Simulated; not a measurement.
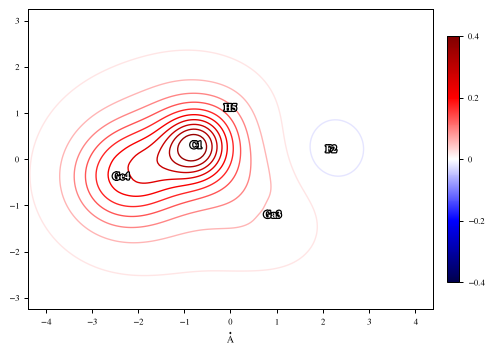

Figure. CHFGaGe (charge −1). The HOMO−1 on a plane 0.8 Å above the molecular plane (values in Å⁻³ᐟ²; the overall sign is arbitrary).

Geometry: PBE0-D3(BJ)/def2-SVPD.

Method: isolated molecule in a Gaussian basis; Kohn-Sham density functional theory, functional PBE0.

```xyz
5

C     1.0016   -0.4095    1.1021
F    -1.6508    0.1214   -0.0180
Ga   -0.1683   -0.7733   -0.7832
Ge    2.6238   -1.0318    1.0929
H     0.1368    0.1047    1.5308
```

**Describe this orbital and give its energy.**

By Hirshfeld shares it lies mainly on C1 (about 45 %), Ge4 (about 40 %) and Ga3 (about 10 %); it changes sign across the molecular plane (π type); π-bonding across C1–Ge4. Its energy is −1.91 eV.

Run time: the run behind this (5 atoms in its input) took 7.5 s (wall time) on 2 threads of Arm Neoverse V1. The host was shared, so the time is rough. The program was a development build.
